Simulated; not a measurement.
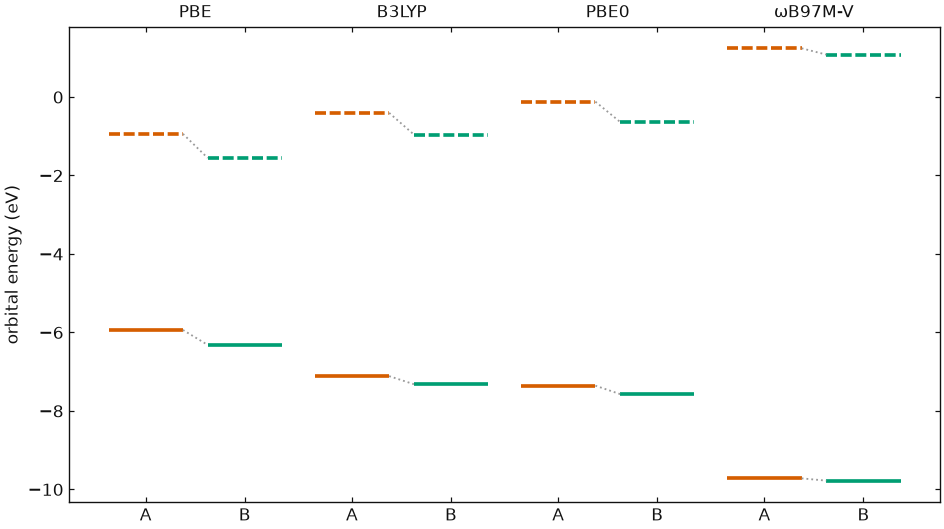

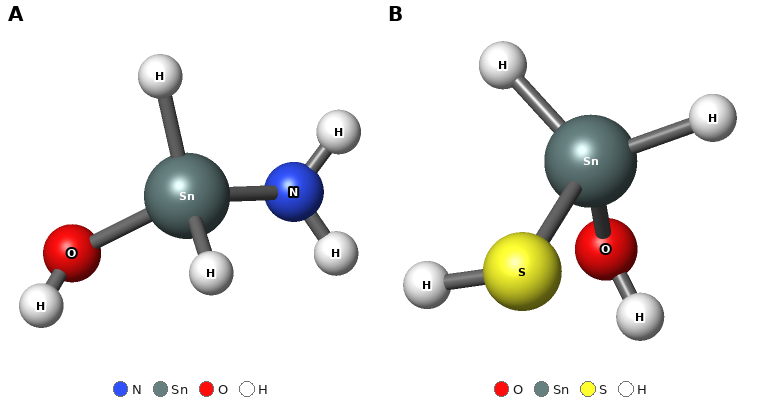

One change: A, SnNH₅O (SMILES [NH2][SnH2][OH]), becomes B, SnH₄SO (SMILES [OH][SnH2][SH]). NH₂ on Sn is replaced by SH. HOMO (solid) and LUMO (dashed) computed in def2-TZVPP at PBE0-D4/def2-TZVP geometries, both minima by their frequencies, gas phase. Empty levels above zero depend strongly on the basis.

> What does the change do to HOMO and LUMO?

PBE: the HOMO falls by 0.38 eV, the LUMO falls by 0.61 eV, and the separation goes from 5.00 to 4.76 eV. B3LYP: the HOMO falls by 0.21 eV, the LUMO falls by 0.55 eV, and the separation goes from 6.71 to 6.36 eV. PBE0: the HOMO falls by 0.22 eV, the LUMO falls by 0.52 eV, and the separation goes from 7.24 to 6.94 eV. ωB97M-V: the HOMO falls by 0.06 eV, the LUMO falls by 0.16 eV, and the separation goes from 10.96 to 10.86 eV.

> Do the functionals agree on the effect?

They agree on the direction for both levels; the HOMO shift lies between −0.38 and −0.06 eV and the LUMO shift between −0.61 and −0.16 eV, while the separations themselves differ by up to 6.1 eV between functionals.

Caveats: core potentials past krypton; spin-orbit coupling is left out, and with Sn it can shift these values.
